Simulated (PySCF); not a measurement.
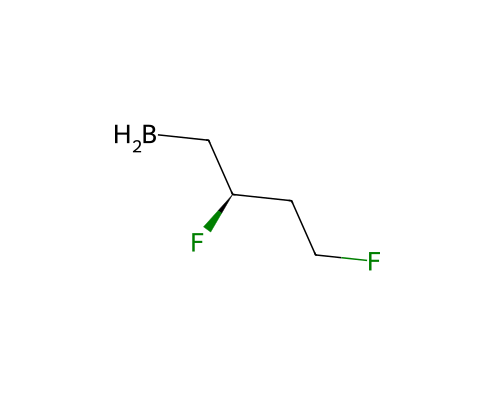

Simulated data, not a measurement (program: PySCF).

### Give its SMILES.

BC[C@H](F)CCF

### What is the molecular formula?

C4H9BF2.

### An optimisation with GFN2-xTB gave a structure of which point group?

C1.

Run time: the TDDFT wB97X-D/def2-SVPD run behind this (16 atoms in its input) needed 71 s (wall time) on one thread of Arm Neoverse V2, with a peak memory of 0.89 GiB. The host was shared with other jobs.
